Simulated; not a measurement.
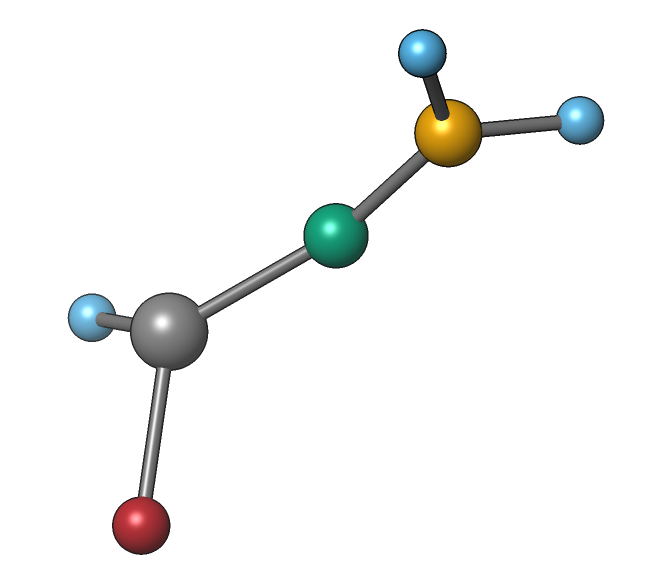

(Drawn from a calculation with the program.)

Ball-and-stick drawing of a structure. Every bond is drawn as one stick, whatever its order. Colours: boron orange, carbon teal, silicon grey, fluorine red, hydrogen blue.

State: charge −1, singlet.

Identify the structure.

The species is CH3BFSi(-). Coordination, clear cases only: 1 B trigonal planar.

Run time: the run behind this (7 atoms in its input) needed 11 s of wall time on 2 threads of AMD EPYC 9R14. The host was shared with other jobs. The program was a development build.
